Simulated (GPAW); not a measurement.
# Rh chain with two Al atoms in line: one junction, two ways to compute it

The conductance of a Rh chain with two Al atoms in line at zero bias, for electrons of each energy, on one geometry (PBE, GPAW), by SZP basis; SZ basis. SZ, SZP and DZP are atomic-orbital bases of growing size. The atoms stand where they were built, without relaxation. Both spins are treated alike.

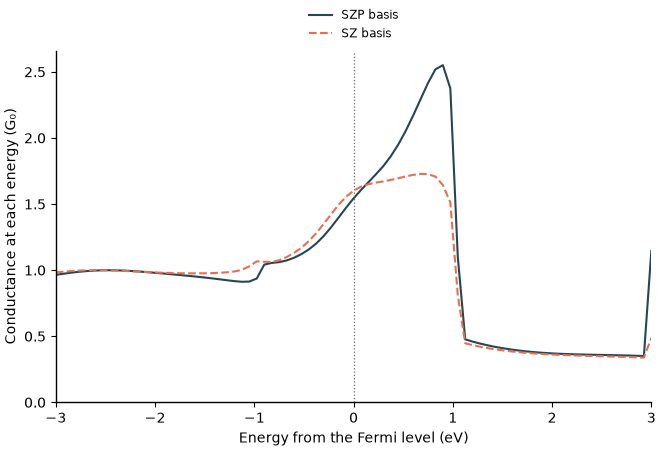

| run | conductance at the Fermi level (G₀ = 2e²/h) |
| --- | --- |
| SZP basis | 1.54 |
| SZ basis | 1.60 |

At the Fermi level the conductances lie within 4 % of each other. The largest difference from the first one anywhere in the window is 0.91 G₀.

Measured cost of this study's runs, whether or not they are used above (GPAW, transmission, PBE, LCAO, AlRh7, 16 atoms, k-mesh 1×1×2, transverse mesh 1×1), all on 1 thread of Arm Neoverse V1, shared host:

| basis | wall time |
| --- | --- |
| szp(dzp) | 3.5 min |
| sz(dzp) | 2.1 min |
